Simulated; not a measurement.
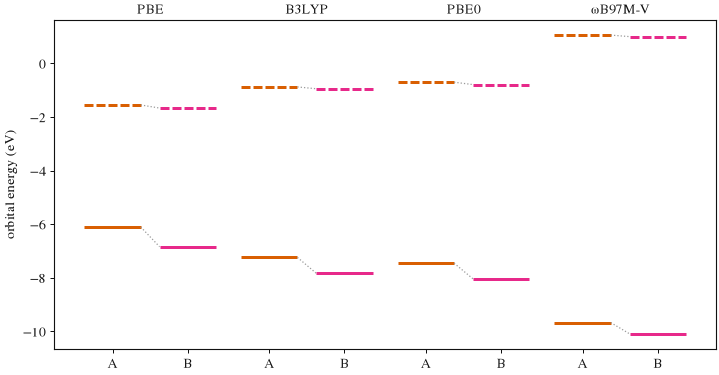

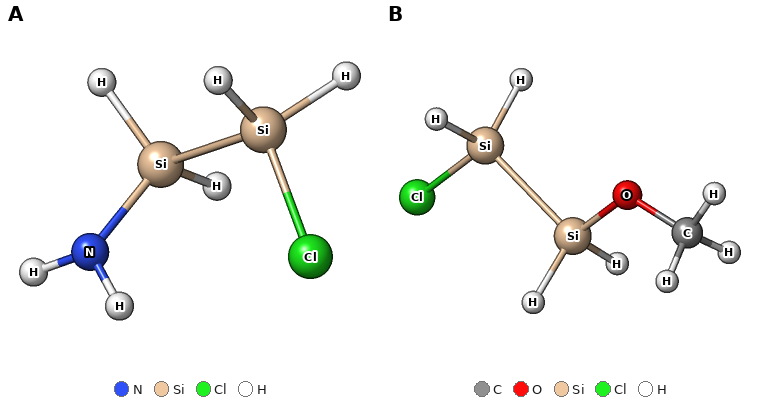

One change: A, Si₂NH₆Cl (SMILES N[SiH2][SiH2]Cl), becomes B, CH₇ClOSi₂ (SMILES CO[SiH2][SiH2]Cl). NH₂ on Si is replaced by CH₃O (bound through O). HOMO (solid) and LUMO (dashed) computed in def2-TZVPP at PBE0-D4/def2-TZVP geometries, both minima by their frequencies, gas phase. Empty levels above zero depend strongly on the basis.

> What does the change do to HOMO and LUMO?

PBE: the HOMO falls by 0.74 eV, the LUMO falls by 0.12 eV, and the separation goes from 4.56 to 5.17 eV. B3LYP: the HOMO falls by 0.59 eV, the LUMO falls by 0.07 eV, and the separation goes from 6.36 to 6.89 eV. PBE0: the HOMO falls by 0.58 eV, the LUMO falls by 0.09 eV, and the separation goes from 6.76 to 7.25 eV. ωB97M-V: the HOMO falls by 0.42 eV, the LUMO falls by 0.06 eV, and the separation goes from 10.73 to 11.09 eV.

> Do the functionals agree on the effect?

They agree on the direction for both levels; the HOMO shift lies between −0.74 and −0.42 eV and the LUMO shift between −0.12 and −0.06 eV, while the separations themselves differ by up to 6.2 eV between functionals.

Note: one conformer of each flexible molecule.
